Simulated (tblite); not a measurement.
# Geometry relaxation of CH7ClGe2O2 (charge −1) (part 1 of 2)

CH7ClGe2O2, charge −1, multiplicity 2, computed with GFN2-xTB geometry optimisation, gas phase (tblite 0.8.0).

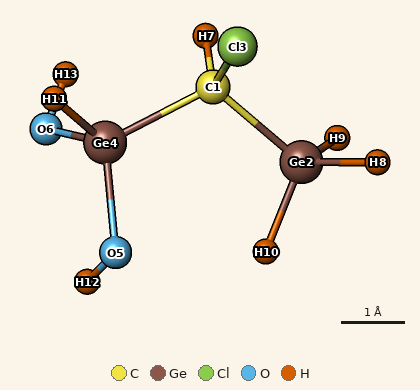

The starting structure (ball-and-stick view, seen on its broad side; atoms are numbered from 1 in the order of the input). Sticks mark near contacts. Bond lengths as drawn: C–Cl 1.77 Å, C–Ge 1.93 to 1.94 Å, C–H 1.09 Å, Ge–H 1.54 to 1.57 Å, Ge–O 1.79 to 1.80 Å and H–O 0.98 to 1.01 Å.

## The input
```
{"job": {"kind": "relax", "xc": "GFN2-xTB", "basis": "xTB"}, "charge": -1, "multiplicity": 2}
C      0.550949     0.136084     0.863501
Ge     1.791639    -0.141792    -0.594260
Cl     0.938561    -0.997025     2.172148
Ge    -1.290512    -0.165329     0.333749
O     -1.418201    -1.302476    -1.043839
O     -2.093049     1.379641    -0.129581
H      0.605871     1.162072     1.227744
H      2.927222    -1.156575    -0.237201
H      2.502770     1.190430    -1.017290
H      1.009723    -0.738447    -1.775782
H     -2.053648    -0.678732     1.568702
H     -1.892466    -0.827632    -1.763542
H     -1.626024     2.100051     0.395932
```

The first line tells a small driver script what to run in tblite; the rest is the geometry in Å.

Machine: 1 CPU thread, shared host.

Launch command:
```bash
OMP_NUM_THREADS=1 python <driver script> task.json out
```

## Output
```
step      E/eV     max force
  0    -608.49168    6.180
  1    -609.45874    5.737
  2    -610.42736    2.829
  3    -610.80571    1.105
  4    -610.93395    0.649
  5    -611.00345    0.525
  6    -611.02952    0.472
  7    -611.06639    0.381
  8    -611.09406    0.273
  9    -611.11098    0.315
 10    -611.12943    0.398
 11    -611.14986    0.478
 12    -611.16334    0.355
 13    -611.17324    0.193
 14    -611.17899    0.223
 15    -611.18325    0.228
 16    -611.19171    0.247
 17    -611.19891    0.223
 18    -611.20472    0.224
 19    -611.20934    0.181
 20    -611.21447    0.211
 21    -611.21948    0.183
 22    -611.22395    0.186
 23    -611.22769    0.159
 24    -611.23079    0.148
 25    -611.23358    0.140
 26    -611.23615    0.130
 27    -611.23853    0.132
 28    -611.24113    0.166
 29    -611.24421    0.197
 30    -611.24723    0.149
 31    -611.24947    0.134
 32    -611.25103    0.152
 33    -611.25257    0.124
 34    -611.25546    0.126
 35    -611.26073    0.186
 36    -611.26778    0.263
 37    -611.27340    0.211
 38    -611.27623    0.118
 39    -611.27764    0.098
 40    -611.27884    0.094
 41    -611.28076    0.105
 42    -611.28261    0.096
 43    -611.28374    0.079
 44    -611.28421    0.053
 45    -611.28452    0.056
 46    -611.28495    0.064
 47    -611.28545    0.067
 48    -611.28585    0.050
 49    -611.28611    0.041
 50    -611.28635    0.050
 51    -611.28671    0.061
 52    -611.28717    0.074
 53    -611.28759    0.056
 54    -611.28790    0.037
 55    -611.28817    0.054
 56    -611.28855    0.065
 57    -611.28917    0.093
 58    -611.29004    0.136
 59    -611.29096    0.136
 60    -611.29180    0.091
 61    -611.29247    0.086
 62    -611.29335    0.129
 63    -611.29459    0.147
 64    -611.29691    0.269
 65    -611.30012    0.147
 66    -611.30171    0.140
 67    -611.30294    0.068
 68    -611.30350    0.092
 69    -611.30453    0.093
 70    -611.30601    0.117
 71    -611.30798    0.108
 72    -611.30949    0.113
 73    -611.31004    0.171
 74    -611.31072    0.100
 75    -611.31105    0.050
 76    -611.31143    0.036
 77    -611.31225    0.084
 78    -611.31322    0.093
 79    -611.31423    0.095
 80    -611.31478    0.050
 81    -611.31512    0.048
 82    -611.31541    0.046
 83    -611.31577    0.061
 84    -611.31650    0.072
 85    -611.31762    0.070
 86    -611.31896    0.082
 87    -611.32017    0.079
 88    -611.32106    0.073
 89    -611.32169    0.060
 90    -611.32234    0.053
 91    -611.32303    0.060
 92    -611.32348    0.098
 93    -611.32378    0.047
 94    -611.32406    0.038
 95    -611.32434    0.040
 96    -611.32494    0.055
 97    -611.32564    0.078
 98    -611.32644    0.075
 99    -611.32716    0.066
100    -611.32770    0.083
101    -611.32813    0.088
102    -611.32856    0.079
103    -611.32882    0.125
104    -611.32905    0.055
105    -611.32927    0.046
106    -611.32952    0.035
107    -611.32973    0.036
108    -611.33002    0.037
109    -611.33033    0.047
110    -611.33073    0.051
111    -611.33119    0.066
112    -611.33164    0.074
113    -611.33193    0.086
114    -611.33211    0.104
115    -611.33236    0.042
116    -611.33259    0.046
117    -611.33284    0.067
118    -611.33305    0.056
119    -611.33322    0.036
120    -611.33336    0.030
121    -611.33357    0.031
122    -611.33391    0.045
123    -611.33411    0.137
124    -611.33475    0.076
125    -611.33516    0.062
126    -611.33592    0.058
127    -611.33625    0.055
128    -611.33758    0.094
129    -611.33898    0.116
130    -611.34060    0.159
131    -611.34239    0.245
132    -611.34458    0.345
133    -611.34444    0.738
134    -611.35162    0.146
135    -611.35646    0.453
136    -611.36304    0.307
137    -611.37280    0.493
138    -611.38223    0.331
139    -611.38774    0.373
140    -611.39860    0.983
141    -611.40840    0.511
142    -611.43496    0.489
143    -611.44695    0.892
144    -611.45737    0.712
145    -611.46770    0.621
146    -611.47878    0.594
147    -611.48658    0.184
148    -611.49513    0.349
149    -611.50404    0.282
150    -611.50872    0.293
151    -611.51292    0.191
152    -611.51645    0.169
153    -611.52153    0.202
154    -611.52262    0.222
155    -611.52491    0.093
156    -611.52591    0.110
157    -611.52844    0.120
158    -611.53133    0.135
159    -611.53386    0.142
160    -611.53618    0.121
161    -611.53848    0.129
162    -611.54128    0.150
163    -611.54487    0.244
164    -611.54971    0.275
165    -611.55567    0.321
166    -611.55729    0.405
167    -611.56637    0.209
168    -611.57184    0.255
169    -611.57748    0.241
170    -611.58067    0.315
171    -611.58543    0.222
172    -611.58929    0.182
173    -611.59176    0.123
174    -611.59385    0.111
175    -611.59612    0.107
176    -611.59843    0.111
177    -611.60038    0.096
178    -611.60201    0.125
179    -611.60341    0.140
180    -611.60464    0.085
181    -611.60586    0.099
182    -611.60722    0.115
183    -611.60930    0.183
184    -611.61219    0.207
185    -611.61531    0.205
186    -611.61781    0.149
187    -611.61946    0.112
188    -611.62067    0.098
189    -611.62176    0.084
190    -611.62293    0.107
191    -611.62393    0.122
192    -611.62498    0.123
193    -611.62614    0.112
194    -611.62726    0.091
195    -611.62824    0.114
196    -611.62884    0.219
197    -611.63002    0.102
198    -611.63126    0.072
199    -611.63243    0.085
200    -611.63319    0.053
201    -611.63319    0.053
202    -611.63693    0.543
203    -611.63553    0.194
204    -611.63866    0.112
205    -611.63981    0.028
206    -611.63952    0.368
207    -611.64045    0.054
208    -611.64075    0.060
209    -611.64105    0.344
210    -611.64187    0.038
211    -611.64235    0.042
212    -611.64305    0.208
213    -611.64369    0.099
214    -611.64435    0.126
215    -611.64480    0.299
216    -611.64489    0.118
217    -611.64555    0.125
218    -611.64492    0.246
219    -611.64617    0.088
220    -611.64659    0.074
221    -611.64682    0.053
222    -611.64695    0.071
223    -611.64714    0.054
224    -611.64727    0.019
225    -611.64732    0.056
226    -611.64738    0.014
227    -611.64740    0.006
```

## Trajectory as extended XYZ (Å, eV, eV/Å), 27 frames, from step=0 to step=227
```
13
Properties=species:S:1:pos:R:3:forces:R:3 step=0 energy=-608.49168
C     0.5509    0.1361    0.8635   -0.4000   2.3330  -3.4310
Ge    1.7916   -0.1418   -0.5943   -0.8770   0.4420  -0.9860
Cl    0.9386   -0.9970    2.1721    1.6370  -3.3400   4.9350
Ge   -1.2905   -0.1653    0.3337    0.3370  -0.0090  -0.5650
O    -1.4182   -1.3025   -1.0438   -1.1800  -0.0510  -1.2120
O    -2.0930    1.3796   -0.1296    0.0230   2.3490   0.8920
H     0.6059    1.1621    1.2277    0.2510   0.1690   0.3820
H     2.9272   -1.1566   -0.2372   -0.2290   0.4080   0.0140
H     2.5028    1.1904   -1.0173    0.4570  -0.2760  -0.0580
H     1.0097   -0.7384   -1.7758    0.7260  -0.0400   0.1410
H    -2.0536   -0.6787    1.5687   -0.3350  -0.2760   0.1000
H    -1.8925   -0.8276   -1.7635    0.5760  -0.6430   0.8230
H    -1.6260    2.1001    0.3959   -0.9860  -1.0670  -1.0360
13
Properties=species:S:1:pos:R:3:forces:R:3 step=9 energy=-611.11098
C     0.4916    0.4239    0.5743    0.1200  -0.1260   0.1130
Ge    1.8118   -0.1233   -0.6373    0.1820  -0.0590  -0.1180
Cl    1.0866   -1.3190    2.6493   -0.0720   0.1600  -0.1990
Ge   -1.2977   -0.1546    0.3685   -0.0050  -0.1060   0.0060
O    -1.5796   -1.2407   -0.9822   -0.1580  -0.0890  -0.0700
O    -2.1428    1.3616   -0.1039   -0.2640   0.1700  -0.0260
H     0.6794    1.1824    1.3076    0.1270   0.0240   0.1570
H     2.8944   -1.0908   -0.2523    0.0110  -0.0080   0.0670
H     2.5766    1.1160   -1.0963    0.0730  -0.0630  -0.0980
H     1.1632   -0.7306   -1.8582    0.1520   0.0790  -0.0060
H    -2.1224   -0.7267    1.4823   -0.1020  -0.1310   0.1190
H    -1.9016   -0.8296   -1.7820    0.0580   0.1130   0.1430
H    -1.7066    2.0916    0.3304   -0.1220   0.0370  -0.0890
13
Properties=species:S:1:pos:R:3:forces:R:3 step=18 energy=-611.20472
C     0.5101    0.4273    0.5508   -0.1000  -0.0020  -0.0430
Ge    1.8624   -0.1203   -0.6403    0.0550  -0.0930  -0.0480
Cl    1.0502   -1.2652    2.5743   -0.0390   0.0410  -0.0930
Ge   -1.3108   -0.1606    0.4063   -0.0590  -0.0450   0.0290
O    -1.6933   -1.2498   -0.9413    0.0430   0.2020   0.0890
O    -2.2422    1.3374   -0.0730   -0.0260  -0.0900   0.0260
H     0.7532    1.1120    1.3428   -0.0380   0.0000   0.0390
H     2.9186   -1.0930   -0.2109    0.0380  -0.0340   0.0670
H     2.6636    1.0682   -1.1532    0.0540   0.0770   0.0590
H     1.2857   -0.7055   -1.8955   -0.0390  -0.0700  -0.0840
H    -2.1465   -0.7898    1.5057    0.1340   0.0740   0.0330
H    -1.8725   -0.7305   -1.7208    0.0050  -0.0240  -0.0790
H    -1.8257    2.1302    0.2554   -0.0260  -0.0350   0.0040
13
Properties=species:S:1:pos:R:3:forces:R:3 step=27 energy=-611.23853
C     0.4979    0.4766    0.4613   -0.1110   0.0190   0.0260
Ge    1.8863   -0.1460   -0.6575    0.0150  -0.0290   0.0870
Cl    1.0111   -1.2479    2.4960   -0.0190  -0.0180  -0.0620
Ge   -1.3169   -0.1433    0.4245   -0.0970  -0.0830  -0.0350
O    -1.7359   -1.2000   -0.9271    0.0170  -0.0210   0.0140
O    -2.3279    1.3044   -0.0190    0.0180   0.0150   0.0660
H     0.7558    1.0551    1.3301    0.0750   0.1040  -0.0220
H     2.9294   -1.1036   -0.1565   -0.0310  -0.0390   0.0060
H     2.7170    1.0530   -1.1050    0.0260   0.0160  -0.0350
H     1.3453   -0.7411   -1.9319    0.0390   0.0000  -0.0070
H    -2.0613   -0.7801    1.5837    0.0870   0.0430  -0.0880
H    -1.8392   -0.6903   -1.7280    0.0020  -0.0240   0.0220
H    -1.9088    2.1235    0.2297   -0.0220   0.0160   0.0290
13
Properties=species:S:1:pos:R:3:forces:R:3 step=36 energy=-611.26778
C     0.4777    0.5514    0.3823   -0.0310   0.1010   0.0320
Ge    1.9071   -0.1630   -0.6228    0.0160  -0.1050  -0.0410
Cl    0.9553   -1.2892    2.3300    0.0150   0.0080  -0.0270
Ge   -1.3153   -0.1120    0.4213   -0.0960  -0.2390  -0.0550
O    -1.7345   -1.1996   -0.9139   -0.0290   0.1570  -0.0280
O    -2.4031    1.3046    0.0904    0.0900   0.1510   0.0320
H     0.7409    1.1725    1.2216    0.0400   0.0960   0.0290
H     2.8756   -1.1704   -0.0810    0.0270   0.0350   0.0340
H     2.7670    1.0157   -1.0600    0.1080  -0.0040  -0.0120
H     1.4252   -0.7653   -1.9174   -0.0230   0.0060  -0.0530
H    -1.9540   -0.7926    1.6013   -0.0570  -0.0200  -0.0320
H    -1.8146   -0.7273   -1.7430    0.0310  -0.0660   0.1380
H    -1.9745    2.1355    0.2914   -0.0900  -0.1190  -0.0180
13
Properties=species:S:1:pos:R:3:forces:R:3 step=45 energy=-611.28452
C     0.4680    0.6119    0.3307   -0.0130  -0.0110  -0.0190
Ge    1.9170   -0.1742   -0.6139    0.0190  -0.0120   0.0310
Cl    0.9355   -1.3140    2.2233    0.0060   0.0230   0.0030
Ge   -1.3118   -0.1158    0.4364   -0.0190  -0.0210  -0.0010
O    -1.7568   -1.1908   -0.8915   -0.0110   0.0410   0.0020
O    -2.4266    1.2983    0.1607   -0.0150   0.0120  -0.0010
H     0.7306    1.2775    1.1404    0.0020  -0.0040  -0.0180
H     2.8523   -1.1851   -0.0215   -0.0110   0.0010  -0.0190
H     2.8506    0.9629   -1.0350   -0.0040  -0.0050  -0.0150
H     1.4566   -0.7738   -1.9243    0.0050   0.0130   0.0140
H    -1.9523   -0.8334    1.5924   -0.0120   0.0080  -0.0120
H    -1.7866   -0.7469   -1.7360    0.0360   0.0060   0.0220
H    -2.0237    2.1438    0.3386    0.0170  -0.0520   0.0140
13
Properties=species:S:1:pos:R:3:forces:R:3 step=54 energy=-611.28790
C     0.4550    0.6147    0.3123   -0.0040  -0.0190   0.0080
Ge    1.9183   -0.1801   -0.6061   -0.0140  -0.0030  -0.0150
Cl    0.9441   -1.2902    2.2190   -0.0040   0.0230   0.0120
Ge   -1.3228   -0.1227    0.4378    0.0160  -0.0300   0.0150
O    -1.7696   -1.1858   -0.8963   -0.0070   0.0240   0.0040
O    -2.4303    1.2965    0.1732    0.0170   0.0210   0.0150
H     0.7118    1.3026    1.1056   -0.0060  -0.0080  -0.0030
H     2.8498   -1.2014   -0.0230   -0.0210   0.0230  -0.0140
H     2.8538    0.9560   -1.0337   -0.0190  -0.0270   0.0090
H     1.4503   -0.7739   -1.9178    0.0230  -0.0040   0.0010
H    -1.9727   -0.8393    1.5911    0.0230  -0.0080  -0.0220
H    -1.7352   -0.7380   -1.7382    0.0220  -0.0140  -0.0140
H    -1.9997    2.1220    0.3762   -0.0250   0.0220   0.0030
13
Properties=species:S:1:pos:R:3:forces:R:3 step=63 energy=-611.29459
C     0.4242    0.6093    0.2630   -0.0210  -0.0050   0.0350
Ge    1.9033   -0.2037   -0.6085   -0.0120   0.0050  -0.0920
Cl    0.9513   -1.1984    2.2441    0.0070   0.0200   0.0350
Ge   -1.3461   -0.1257    0.4384    0.0410  -0.1140   0.0520
O    -1.8126   -1.1440   -0.9229    0.0240   0.0530  -0.0520
O    -2.4299    1.3092    0.2567   -0.1350   0.0570   0.0190
H     0.6623    1.3475    1.0156    0.0610  -0.0080  -0.0040
H     2.8120   -1.2358   -0.0232    0.0270  -0.0240   0.0490
H     2.8462    0.9236   -1.0222    0.0250   0.0100   0.0070
H     1.4827   -0.8033   -1.9384   -0.0320   0.0130   0.0140
H    -1.9699   -0.8999    1.5734    0.0190   0.0410  -0.0890
H    -1.5691   -0.7478   -1.7579   -0.0230  -0.0680   0.0120
H    -2.0014    2.1293    0.4820    0.0170   0.0200   0.0150
13
Properties=species:S:1:pos:R:3:forces:R:3 step=72 energy=-611.30949
C     0.4082    0.5961    0.2197   -0.0170   0.0250   0.0260
Ge    1.8880   -0.2313   -0.6306   -0.0140  -0.0250  -0.0700
Cl    0.9713   -1.0362    2.3400   -0.0030   0.0350   0.0000
Ge   -1.3643   -0.1214    0.4187   -0.0530   0.0350   0.0360
O    -1.8430   -1.0634   -0.9959    0.0490   0.0120  -0.1010
O    -2.4653    1.3234    0.4107    0.0370  -0.0430   0.0060
H     0.6675    1.3696    0.9263   -0.0230   0.0190   0.0500
H     2.7602   -1.2761   -0.0061   -0.0070  -0.0070  -0.0190
H     2.8474    0.8874   -1.0236    0.0280  -0.0260  -0.0040
H     1.4685   -0.8261   -1.9686    0.0230  -0.0040   0.0410
H    -1.9897   -0.9738    1.4886    0.0410  -0.0030  -0.0410
H    -1.3898   -0.8194   -1.8022   -0.0560  -0.0110   0.0850
H    -2.0062    2.1314    0.6233   -0.0050  -0.0060  -0.0080
13
Properties=species:S:1:pos:R:3:forces:R:3 step=81 energy=-611.31512
C     0.3981    0.6114    0.2006   -0.0090  -0.0030   0.0000
Ge    1.8735   -0.2427   -0.6410    0.0070  -0.0150   0.0200
Cl    0.9776   -0.8917    2.3852    0.0080  -0.0010   0.0200
Ge   -1.3697   -0.1200    0.4050   -0.0040   0.0020   0.0220
O    -1.8500   -1.0073   -1.0516    0.0030   0.0100  -0.0150
O    -2.4801    1.3032    0.5118    0.0110  -0.0260  -0.0230
H     0.6492    1.3756    0.9209    0.0230   0.0130  -0.0230
H     2.7220   -1.3115   -0.0193   -0.0270   0.0000   0.0210
H     2.8733    0.8379   -1.0355   -0.0050  -0.0010  -0.0030
H     1.4623   -0.8511   -1.9734   -0.0270   0.0200  -0.0020
H    -1.9812   -1.0302    1.4296    0.0340  -0.0320   0.0100
H    -1.3069   -0.8307   -1.8158   -0.0130   0.0260  -0.0130
H    -2.0153    2.1174    0.6837    0.0010   0.0080  -0.0140
13
Properties=species:S:1:pos:R:3:forces:R:3 step=90 energy=-611.32234
C     0.3930    0.6473    0.1756   -0.0020  -0.0230   0.0240
Ge    1.8499   -0.2635   -0.6335    0.0280  -0.0230   0.0290
Cl    0.9943   -0.7202    2.4497    0.0150  -0.0040   0.0150
Ge   -1.3539   -0.1315    0.3913    0.0150   0.0380   0.0330
O    -1.8490   -0.9173   -1.1237   -0.0060  -0.0380  -0.0010
O    -2.4941    1.2445    0.6108   -0.0120  -0.0490   0.0080
H     0.6475    1.4221    0.8834   -0.0190   0.0010  -0.0380
H     2.6255   -1.3745    0.0098   -0.0260   0.0080  -0.0110
H     2.9050    0.7534   -1.0379    0.0140   0.0230   0.0100
H     1.4078   -0.8532   -1.9626   -0.0010  -0.0260  -0.0340
H    -1.8892   -1.1362    1.3745    0.0050   0.0260  -0.0370
H    -1.2478   -0.7845   -1.8523   -0.0070   0.0400   0.0030
H    -2.0361    2.0739    0.7152   -0.0040   0.0270   0.0000
```

Time and hardware: the GFN2-xTB geometry optimisation behind this (13 atoms in its input) took 17 s of wall time on one thread of Arm Neoverse V1. The machine was shared, so the time is rough.
